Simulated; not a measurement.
F···C$_{2}$H$_{6}$O (charge −1)

Input

```
crystal:
  periodic: [false, false, false]
  atoms:
    - {symbol: F, position_ang: [0.127754, 1.637370, -3.132919]}
    - {symbol: C, position_ang: [-0.242361, -1.033434, 1.100780]}
    - {symbol: O, position_ang: [-0.341858, -0.688936, -0.236607]}
    - {symbol: C, position_ang: [0.171592, 0.611032, -0.496654]}
    - {symbol: H, position_ang: [0.805108, -1.033602, 1.450862]}
    - {symbol: H, position_ang: [-0.652913, -2.039858, 1.233210]}
    - {symbol: H, position_ang: [-0.803622, -0.338030, 1.749746]}
    - {symbol: H, position_ang: [1.230861, 0.655589, -0.192692]}
    - {symbol: H, position_ang: [0.086510, 0.878075, -1.581047]}
    - {symbol: H, position_ang: [-0.380872, 1.351793, 0.105419]}
basis:
  gaussian: {orbitals: "def2-TZVPPD.json"}
total_charge: -1
hamiltonian: {xc: pbe0, dispersion: d4}
output: {orbitals: {seedname: orbitals}}
```

Run with:

```sh
dft run in.yaml --threads 4 --pin off --events-out ev --progress --plain --max-ram 9574MiB
```

Geometry: PBE0-D4/def2-TZVPD.

Computed with RKS PBE0-D4/def2-TZVPPD.

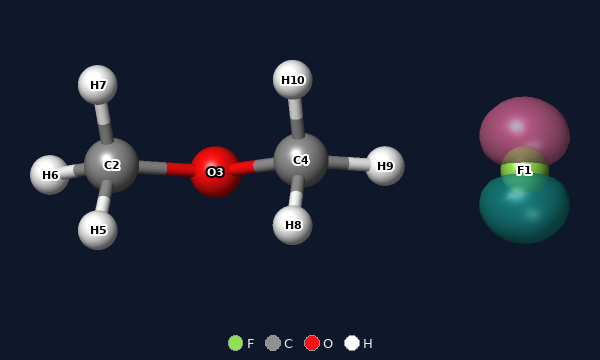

Figure 1. The HOMO−1 at ±0.4 Å⁻³ᐟ² (teal and pink are the two phases), seen from one side.

Question: Where does this orbital lie, and at what energy?

Answer: By Hirshfeld shares it lies mainly on F1 (about 95 %); largely a lone pair of F1. Its energy is −1.14 eV.

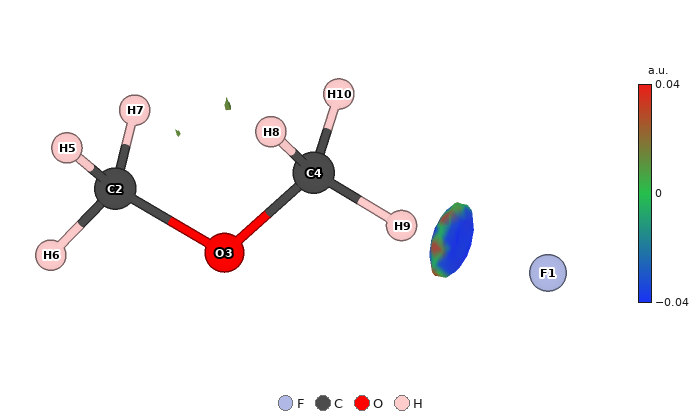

Figure 2. Non-covalent interaction (NCI) plot: the surface where the reduced density gradient is 0.6, for densities under 0.05 a.u., coloured by sign(λ₂)ρ; seen at a tilt.

Question: Which non-covalent interactions does the plot reveal?

Answer: H9···F1 (1.7 Å): an attractive contact (blue).

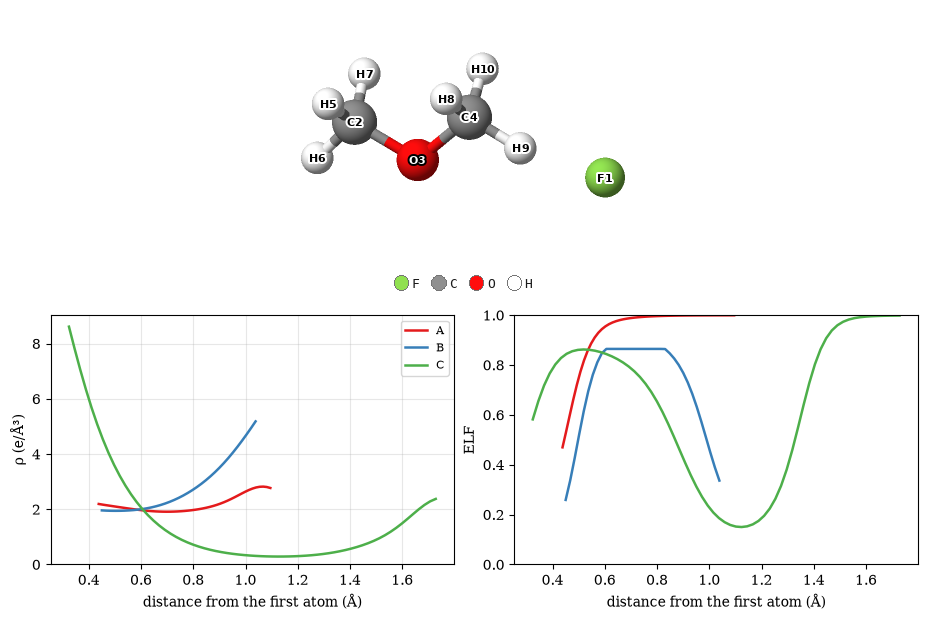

Figure 3. Total electron density and electron localisation function along straight lines between neighbouring atoms. The curves leave out the atomic cores. The structure is drawn too.

Question: Which curve belongs to which contact (C–H, C–O and F–H)? The first atom named is at distance zero.

Answer: Curve A: C–H (1.09 Å): the density is about 2 e/Å³ at the midpoint; the ELF climbs to about 1 towards the hydrogen, as it does in any bond to H: a covalent bond by its length. Curve B: C–O (1.38 Å): the density is about 2.2 e/Å³ at the midpoint, with its minimum of 1.9 e/Å³ about 0.5 Å from C; the ELF peaks at about 0.85 between the atoms, as expected for a shared but strongly polarised pair. Curve C: F1···H9 (1.73 Å): the density falls to about 0.29 e/Å³ on the way; the ELF dips to about 0.15 between them.

Run time: the PBE0-D4/def2-TZVPPD run behind this (10 atoms in its input) needed 2.5 s of wall time on 4 threads of Arm Neoverse V1. The host was shared, and the program was a development build.
